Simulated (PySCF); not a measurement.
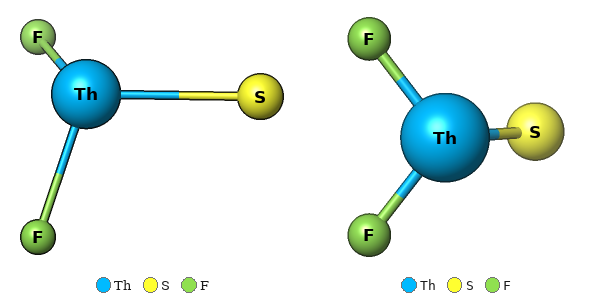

Both panels show the same species.

Charge 0, singlet. The geometry was computed by an optimisation with PBE/RSC97/def2-SVP with core potentials.

Question: Give the formula.

Answer: ThSF₂, 4 atoms: 1 thorium, 1 sulfur and 2 fluorine.

Question: How many sets of symmetry-equivalent atoms are there?

Answer: 3: 1 Th, 1 S, 2 F.

Question: Count the bonded pairs by element.

Answer: 2 F–Th, 1 S–Th. Sticks follow a distance rule.

Question: Which point group does it belong to?

Answer: Cs.

More results for the same structure follow; atom numbers are the same in all pictures, views and colours differ.

## Shape

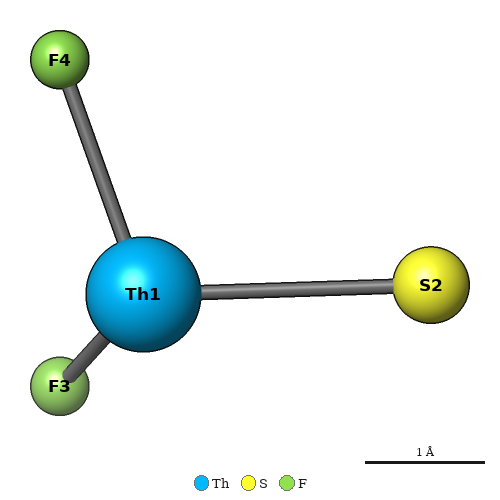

Give the bond lengths.

| bond | length (Å) |
| --- | --- |
| Th1–S2 | 2.424 |
| Th1–F3 | 2.098 |
| Th1–F4 | 2.098 |

## Electronic properties

Properties computed with RKS-based PBE, Th Stuttgart RSC 1997 with ECP60, S def2-SVP, F def2-SVP; scalar-relativistic core potentials; density fitting (PySCF 2.14.0).

Question: Estimate the harmonic zero-point energy.

Answer: 11.3 kJ/mol.

Question: Estimate the HOMO energy (Kohn–Sham orbital).

Answer: −5.61 eV.

Question: Estimate the dipole moment.

Answer: 6.56 D.

Question: Give the mean static polarisability at this level.

Answer: 68.0 bohr³.

## Thermal motion

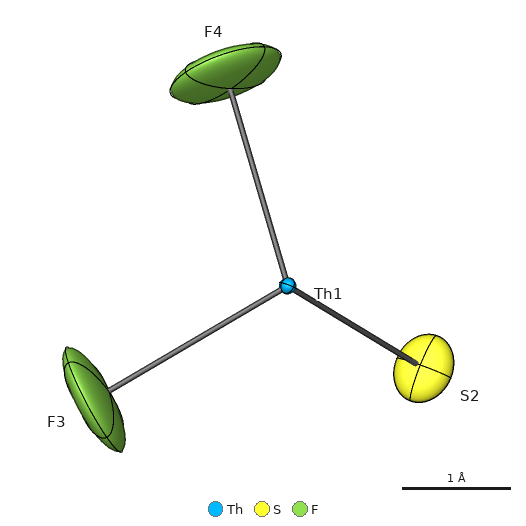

Displacement ellipsoids at the 50 % level, enlarged 2 times, from the internal vibrations of the free molecule (harmonic, no overall translation or rotation; no half-axis is drawn under 0.075 Å). Vibrations computed with RKS-based PBE, Th Stuttgart RSC 1997 with ECP60, S def2-SVP, F def2-SVP; scalar-relativistic core potentials; density fitting (PySCF 2.14.0). Temperature: 600 K.

Give the displacement parameters, one line for each set of equivalent atoms.

| atom | U_eq (Å²) | rms amplitudes (Å) |
| --- | --- | --- |
| Th1 | 0.00053 | 0.016, 0.018, 0.031 |
| S2 | 0.0072 | 0.046, 0.090, 0.106 |
| F3, F4 | 0.0218 | 0.051, 0.172, 0.183 |

## Charges

The questions are on Mulliken charges. Method: RKS-based PBE, Th Stuttgart RSC 1997 with ECP60, S def2-SVP, F def2-SVP; scalar-relativistic core potentials; density fitting (PySCF 2.14.0).

List the Mulliken charges.

```json
{"atom": "Th1", "value (e)": "0.82"}
{"atom": "S2", "value (e)": "−0.20"}
{"atom": "F3", "value (e)": "−0.31"}
{"atom": "F4", "value (e)": "−0.31"}
```

Mulliken values depend strongly on the basis set and can even reverse the polarity of a bond. The search tried a few shapes and spins; others may lie lower.

Run time: the PySCF run behind this (4 atoms in its input) took 83 s (wall time) on 4 threads of Intel Xeon 6975P-C (Granite Rapids). The host was shared, so the time is rough.
